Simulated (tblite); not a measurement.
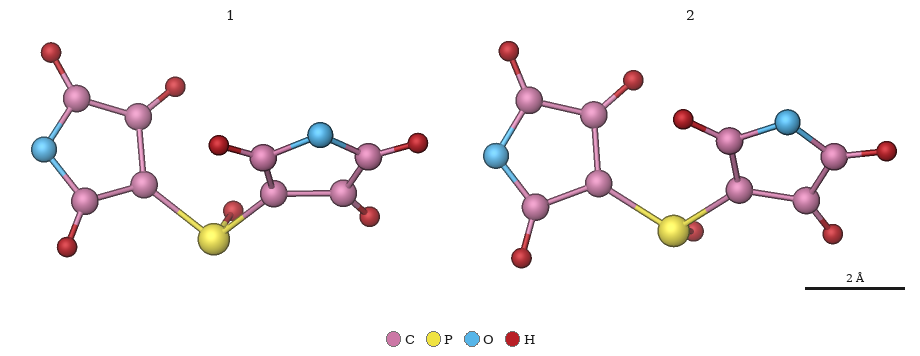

Two geometries of C8H7O2P, drawn at one scale. One is the start of a relaxation, the other its converged end. A ball-and-stick model, seen at a tilt.

All numbers below come from tblite, GFN2-xTB geometry optimisation, gas phase. 

Question: Which of the two is the end point?

Answer: Structure 1 is the relaxed one. The largest move after the best rigid fit is that of an H atom, 0.65 Å. By element the largest moves are H 0.65 Å, C 0.41 Å, O 0.35 Å, P 0.17 Å. Some distances before and after: C–C 1.378 → 1.425 Å, H–P 1.445 → 1.402 Å, C–C 1.399 → 1.357 Å, C–P 1.849 → 1.816 Å. Among the angles between lasting bonds that change: C–P–H 111.8° → 94.8°, C–P–H 107.8° → 94.0°, O–C–H 126.1° → 117.2°. Groups turn about C–P by about 25°. Over 70 geometry steps the energy falls by 0.861 eV. The run took 0.59 s on 1 thread of Arm Neoverse V1, with other jobs on the host.
